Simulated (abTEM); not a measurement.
# Rocking curve of the 100 reflection of KCoF₃

KCoF₃ (space group Pm3̄m, No. 221); a = 4.084 Å. A beam of 100 keV electrons is tilted in steps through the Bragg condition of 100 (1.0 on the axis, a tilt of 4.53 mrad), in a multislice simulation (abTEM) with the atoms at rest. It is also turned 46 mrad off the zone axis [001], so that at the Bragg condition 77 % or more of the intensity stays in the row of reflections through the direct beam and 100.

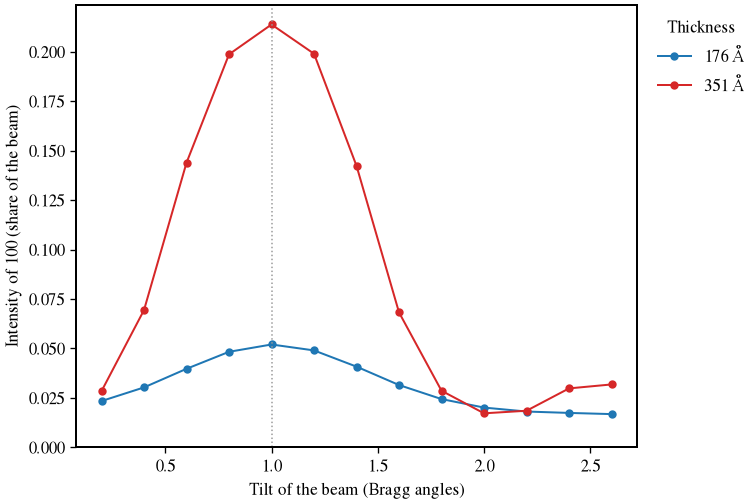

Behind 176 Å the curve is a single broad hump of 5.2 %. Behind 351 Å the highest value shown is 21 %, at the Bragg condition. The potential includes the change by bonding. With free atoms alone the curve for 351 Å would differ by up to 20 % of its highest value; such differences let electron diffraction measure bonding.

The run (abTEM, rocking curves, KCoF3) took 9.5 s on 1 thread of Intel Xeon Platinum 8581C at 2.10GHz (Emerald Rapids), shared host.
